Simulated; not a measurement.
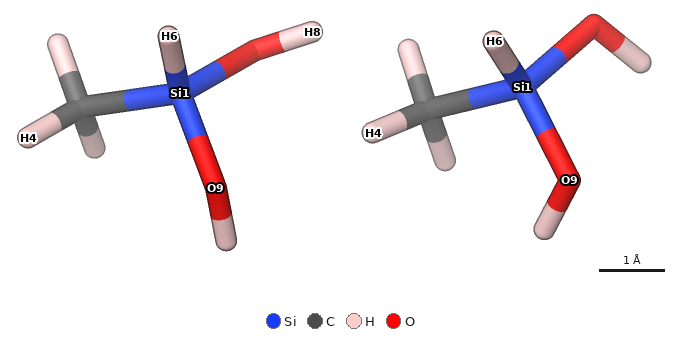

Two geometries of CH6O2Si, drawn at one scale. One is the start of a relaxation, the other its converged end. A stick model, seen at a tilt.

Level of theory: RKS r2SCAN/6-31G. Settings: no spin polarisation; force threshold 0.02 eV/Å; at most 40 steps.

Question: Which one is relaxed?

Answer: The left one is the relaxed one. The run prepares the start of a later molecular dynamics calculation, from a guessed geometry. The largest move after the best rigid fit is that of an H atom, 0.59 Å. Largest moves by element: H 0.59 Å, O 0.54 Å, Si 0.13 Å, C 0.12 Å. Among the contacts that change: O–Si 1.679 → 1.725 Å, H–Si 1.460 → 1.499 Å, H–O 1.010 → 0.971 Å, C–H 1.110 → 1.095 Å. Among the angles between lasting bonds that change: Si–O–H 109.5° → 123.0°, Si–O–H 109.5° → 122.7°, H–Si–O 109.5° → 101.8°. Among other motions, groups turn about O–Si by about 90°, O–Si by about 45°, C–Si by about 20°. After 14 accepted moves (16 points after the start) the energy has fallen by 0.473 eV. Largest force component: 2.3 eV/Å at the start, 0.0013 eV/Å at the end. The line search rejected the trial steps at points 9, 15 of the run, counted from 0. Cost: 68 s on 1 thread of Arm Neoverse V1 (shared host), peak memory 0.14 GiB.

Limits of the set-up: the basis has no polarisation functions, which atoms past neon need.
